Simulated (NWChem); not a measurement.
Energy and gradient calculation of TiNH2F3

The run: energy and gradient calculation of TiNH2F3, SMILES [NH2][Ti]([F])([F])[F]. Method and program: B3LYP/6-31G*, RKS (NWChem 7.3.0).

The geometry comes from this level: PBE0-D4/def2-TZVP.

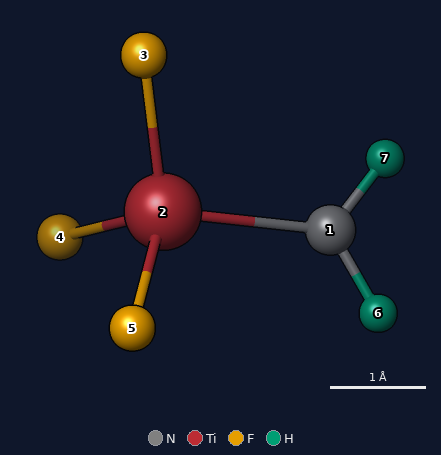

Fig. 1: The input geometry (ball-and-stick view, seen at a tilt; atoms are numbered from 1 in the order of the input). Sticks mark near contacts. Bond lengths as drawn: F–Ti 1.75 to 1.76 Å, H–N 1.01 Å and N–Ti 1.85 Å.

## Key numbers

| quantity | value |
| --- | --- |
| outcome | converged |
| total energy | −1205.161856 hartree |
| basis functions | 103 |
| largest force | 0.289 eV/Å |
| HOMO | −7.82 eV |
| LUMO | −2.21 eV |
| dipole moment | 2.68 D |
| hardware | 1 thread of AMD EPYC (Zen 3), 16 GiB of memory available, shared host |
| wall time | 2.1 min |
| peak memory | 0.12 GiB |

## Input
```python
from ase import Atoms
from ase.calculators.nwchem import NWChem

mol = Atoms(['N', 'Ti', 'F', 'F', 'F', 'H', 'H'], positions=[
    [-0.612600, 0.873900, 0.337800],
    [0.424800, -0.560700, -0.211700],
    [0.934000, -1.421800, 1.226000],
    [-0.526700, -1.653600, -1.211600],
    [1.735700, 0.076100, -1.184100],
    [-0.731800, 1.728800, -0.188400],
    [-1.162200, 0.889200, 1.186200],
])

calc = NWChem(
    label='input',
    theory='dft',
    memory='2200 mb',
    basis='6-31G*',
    dft={'xc': 'b3lyp', 'mult': '1', 'grid': 'fine', 'convergence': 'energy 1e-08', 'iterations': '100', 'mulliken': None},
)
mol.calc = calc

forces = mol.get_forces()
print("Total energy (eV):", round(mol.get_potential_energy(), 6))
print("forces (eV/A):")
for s, f in zip(mol.symbols, forces):
    print(f"{s:2s} {f[0]:10.5f} {f[1]:10.5f} {f[2]:10.5f}")
print("dipole (e A):", mol.get_dipole_moment().round(4))
```

## File input.nwi
```
title "input"

permanent_dir input

scratch_dir input

start input

geometry units angstrom nocenter noautosym noautoz
  N  -6.1260000000000003e-01 8.7390000000000001e-01 3.3779999999999999e-01
  Ti 4.2480000000000001e-01 -5.6069999999999998e-01 -2.1170000000000000e-01
  F  9.3400000000000005e-01 -1.4218000000000000e+00 1.2260000000000000e+00
  F  -5.2669999999999995e-01 -1.6536000000000000e+00 -1.2116000000000000e+00
  F  1.7357000000000000e+00 7.6100000000000001e-02 -1.1840999999999999e+00
  H  -7.3180000000000001e-01 1.7287999999999999e+00 -1.8840000000000001e-01
  H  -1.1621999999999999e+00 8.8919999999999999e-01 1.1861999999999999e+00
end

memory 2200 mb

basis noprint
   * library 6-31G*
end

dft
  xc b3lyp
  mult 1
  grid fine
  convergence energy 1e-08
  iterations 100
  mulliken
end

task dft gradient
```

Command:
```bash
export ASE_NWCHEM_COMMAND="nwchem PREFIX.nwi > PREFIX.nwo"
python run.py
```

## The program's output
```
Total energy (eV): -32794.124497
forces (eV/A):
N    -0.01136    0.03949    0.02360
Ti    0.16476   -0.21993   -0.08809
F     0.02484   -0.01975   -0.02324
F     0.01728   -0.02792   -0.01147
F     0.01229   -0.03733    0.00530
H    -0.05204    0.23454   -0.11858
H    -0.15581    0.03090    0.21248
dipole (e A): [-0.282   0.4443  0.1855]
```

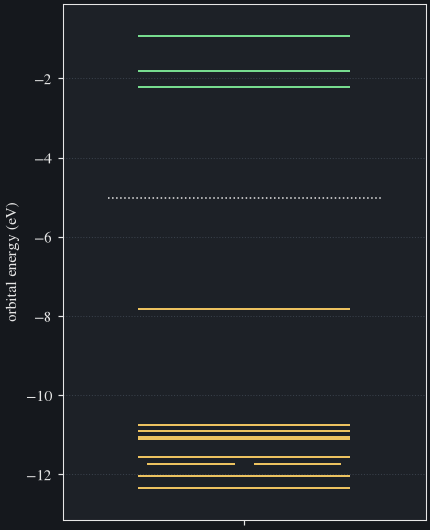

Fig. 2: Orbital energies near the frontier; the dotted line parts filled from empty levels, and levels within 0.02 eV of each other stand side by side. Highest filled −7.82 eV, lowest empty −2.21 eV, 5.61 eV apart.

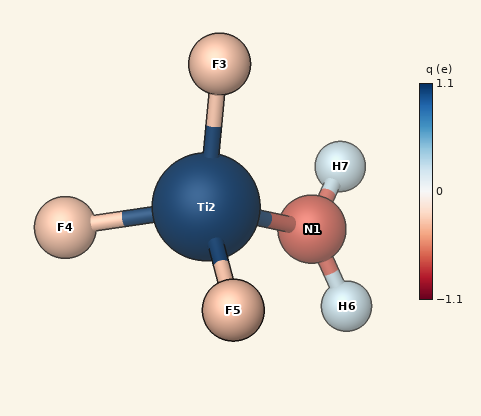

Fig. 3: Löwdin charges, as the colour of each atom (ball-and-stick view, seen at a tilt; atoms are numbered from 1 in the order of the input). By element: N −0.70, Ti +1.07, F −0.33 to −0.31 and H +0.30 e.
